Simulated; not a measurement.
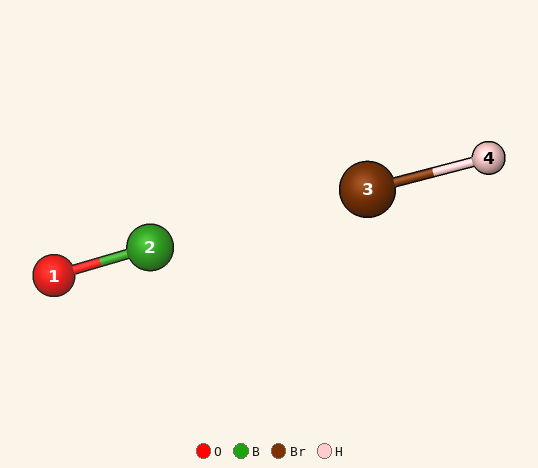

Atoms carry their numbers in the input. State: charge −1, singlet. Computed geometry: PBE-D4/def2-SVPD optimisation. No frequency run is at hand to confirm it as a minimum.

List the bonds and their lengths.

```csv
bond,length (Å)
O1–B2,1.242
Br3–H4,1.546
```

Timing: a run of the calculation behind this (4 atoms in its input) needed 22 s of wall time on 2 threads of Intel Xeon at 2.5 GHz. The host was shared, so the time is rough. The program was a development build.
